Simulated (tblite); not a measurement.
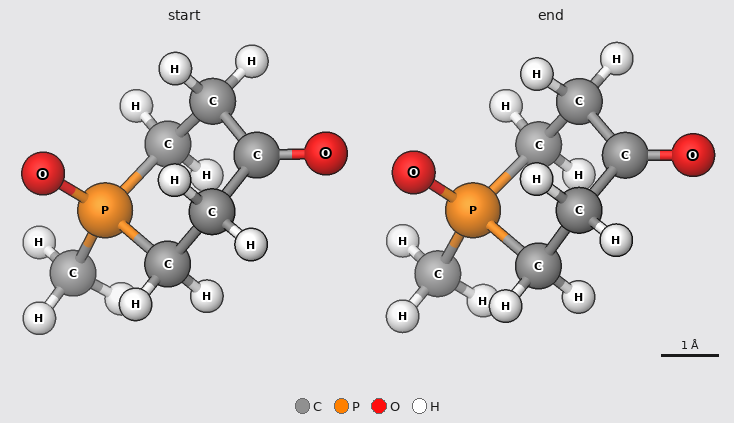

The structure of C$_{6}$H$_{11}$O$_{2}$P before (left) and after (right) a relaxation, at one scale.

The picture is a ball-and-stick view, seen from a free direction.

Computed with GFN2-xTB geometry optimisation, gas phase in tblite 0.8.0. 

Question: Describe what moved and what it gained.

Answer: Over 49 geometry steps the energy falls by 3.57 kcal/mol. The largest move after the best rigid fit is that of an H atom, 0.14 Å. By element the largest moves are H 0.14 Å, C 0.08 Å, O 0.07 Å, P 0.02 Å. Some distances before and after: C–P 1.795 → 1.839 Å, O–P 1.489 → 1.467 Å, C–O 1.226 → 1.204 Å, C–H 1.080 → 1.093 Å. Among the angles between lasting bonds that change: P–C–C 110.6° → 106.8°, P–C–C 110.2° → 106.8°, P–C–H 108.4° → 111.3°.

Timing: the GFN2-xTB geometry optimisation behind this (20 atoms in its input) needed 0.38 s of wall time on one thread of Arm Neoverse V1, with a peak memory of 0.18 GiB. The host was shared with other jobs.
